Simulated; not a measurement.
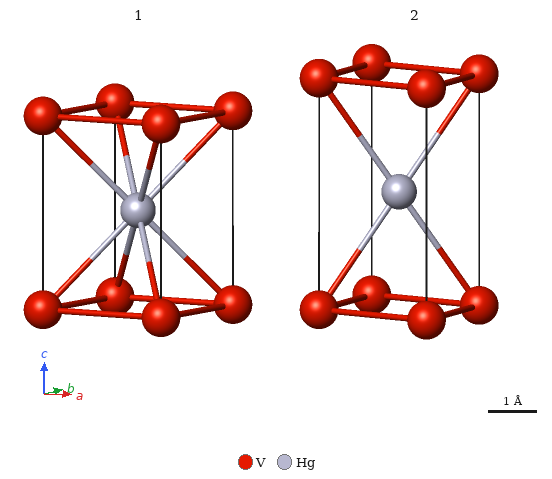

Two geometries of solid VHg (a generated structure, set up in Cmmm) (coarse preliminary run), drawn at one scale. One is the start of a relaxation, the other its converged end. A ball-and-stick model of the cell of the calculation, seen slightly off an axis.

These are results of DFT PBE, scalar-relativistic, plane waves, PAW, not measurements. (plane-wave cutoff 420 eV; k-point mesh 6 × 6 × 4; occupations gaussian; smearing width 0.1 eV; collinear spin; cell and atoms relaxed; force threshold 0.04 eV/Å; at most 70 steps)

Question: Which of the two is the end point?

Answer: Structure 1 is the relaxed one. The energy falls by 241 meV per atom in 12 accepted moves (14 points after the start). All forces vanish by symmetry, so only the cell relaxes. Pressure: −8.03 GPa at the start and 0.00 GPa at the end. At 2 points the geometry stayed and the basis and grid were re-selected for the new cell (energy shift of 4.2 meV per atom at most each time). The atoms keep their places relative to the cell (all moves are under 0.005 Å). The drawn cell changes as follows: a = b 2.985 → 2.891 Å (−3.2 %), c 4.875 → 4.079 Å (−16.3 %), γ 109.5° → 90.0°; the volume changes by −16.8 %. Some distances before and after: Hg–V 3.447 → 2.888 Å, Hg–V 2.985 → 2.887 Å, V–V 2.985 → 2.891 Å, Hg–Hg 2.985 → 2.891 Å. The space group (tolerance 0.01 Å) goes from Cmmm (No. 65) to P4/mmm (No. 123). The program noted that the starting moments weren't kept. The run may lie on a higher electronic state than the lowest, so the end point isn't shown to be the ground-state structure. Cost: 79 s on 1 thread of Intel(R) Xeon(R) Processor @ 2.70GHz, on a shared host, peak memory 0.41 GiB.
